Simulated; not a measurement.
**Si2GeO6: what a guessed cell relaxes into**

Where does this trial cell of Si2GeO6 go when cell and atoms are let free?

Method: DFT PBE, scalar-relativistic, plane waves, PAW.

**1. Starting point**

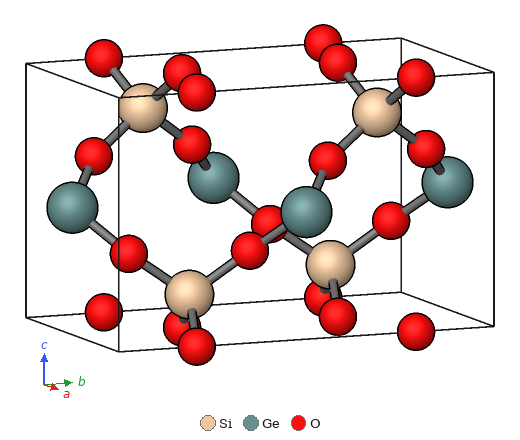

Start, viewed slightly off an axis; silicon light orange, germanium teal, oxygen red. Atoms on the faces are drawn again on the opposite ones. The cell drawn here is the conventional one.

Coordinates:

```
Si Ge O
1.0
     2.39584   -4.14971    0.00000
     2.39584    4.14971    0.00000
     0.00000    0.00000    5.23305
Si Ge O
2 1 6
Cartesian
  1.1979 -2.0749 0.8722
  1.1979 2.0749 4.3609
  2.3958 0.0000 2.6165
  1.4932 -0.8621 1.7443
  1.4932 0.8621 3.4887
  2.3958 -2.4255 0.0000
  3.2985 0.8621 1.7443
  3.2985 -0.8621 3.4887
  2.3958 2.4255 0.0000
```

The start is an ordering of an alloy on its end members' structure types: elements ordered on the sites of the SiO2 type, Si/Ge on Si (C222, No. 21).

**2. A first look at the guess**

input.yaml reads:

```yaml
crystal:
  lattice:
    - [2.39583568, -4.14970913, 0.0]
    - [2.39583568, 4.14970913, 0.0]
    - [0.0, 0.0, 5.23304658]
  atoms:
    - { symbol: Si, position: [0.5, 0.0, 0.16666667] }
    - { symbol: Si, position: [0.0, 0.5, 0.83333333] }
    - { symbol: Ge, position: [0.5, 0.5, 0.5] }
    - { symbol: O, position: [0.41549999, 0.20774999, 0.33333333] }
    - { symbol: O, position: [0.20774999, 0.41549999, 0.66666667] }
    - { symbol: O, position: [0.79225001, 0.20774999, 0.0] }
    - { symbol: O, position: [0.58450001, 0.79225001, 0.33333333] }
    - { symbol: O, position: [0.79225001, 0.58450001, 0.66666667] }
    - { symbol: O, position: [0.20774999, 0.79225001, 0.0] }
basis:
  ecutwfc: 420
kpoints:
  mp_grid: { grid: [6, 6, 4] }
hamiltonian:
  xc: pbe
scf:
  occupations: { method: gaussian, width: 0.1 }
  lower_state_search: "off"
output:
  forces: true
  stress: true
  eigenvalues: true
```

The run is started by

```sh
$ dft run input.yaml --threads 1 --pin off --max-ram 2560MiB --backend cpu --events-out ev --progress --plain --runs-dir out
```

The log of the run, shortened:

```text
Warning: RAYON_NUM_THREADS=1 ignored (pool sized by the plan → 1); use --threads N
[...]
Pseudopotentials: kind: paw
Pseudopotential: Si, paw, valence charge 4, recommended cutoff 420 eV (normal), Si.paw
Pseudopotential: Ge, paw, valence charge 14, recommended cutoff 420 eV (normal), Ge.paw
Pseudopotential: O, paw, valence charge 6, recommended cutoff 420 eV (normal), O.paw
Functional definition: PBE
[...]
Crystal: 9 atoms, lattice volume = 104.054 Å³
Basis set: ecut = 420 eV, 2009 PW (Γ), exchange–correlation on 72×72×72 points (8 copies of the dense FFT grid, shifted against one another)
Bands: 38, of which v1, the nominal top of the filled ones, is band 29 counted from 1 (28 counted from 0)
Symmetry: 4 space group operations
[...]
E sigma→0 (E₀):  -8970.954898 eV
Fermi energy:    7.221997 eV
[...]
--- Forces (eV/Å), atoms counted from 1 ---
  atom   1  Si    -0.00000000     0.00000000     0.18506245
  atom   2  Si     0.00000000    -0.00000000    -0.18506245
  atom   3  Ge     0.00000000     0.00000000     0.00000000
  atom   4  O     -6.31723128    -3.61989896    -4.61189403
  atom   5  O     -6.31723128     3.61989896     4.61189403
  atom   6  O      0.00000000    -1.86642970     0.00000000
  atom   7  O      6.31723128     3.61989896    -4.61189403
  atom   8  O      6.31723128    -3.61989896     4.61189403
[...]
--- Stress (GPa, compression-positive) ---
       75.232654      -0.000000       0.000000
       -0.000000      72.494887      -0.000000
        0.000000      -0.000000      73.452523
  P = ⅓ Tr σ = 73.7267 GPa (737.267 kbar)
--- Band table (eV; the first three rows and the last of 39) ---
[...]
```

Wall time 7.7 s (1 thread of Intel Xeon 6975P-C (Granite Rapids), shared host); peak memory 0.43 GiB.

Read-out: pressure 73.7 GPa, largest force 8.62 eV/Å, gap on this mesh 6.29 eV. A guess like this is first relaxed loosely on the coarse mesh.

(Part 1 of 3 ends here.)
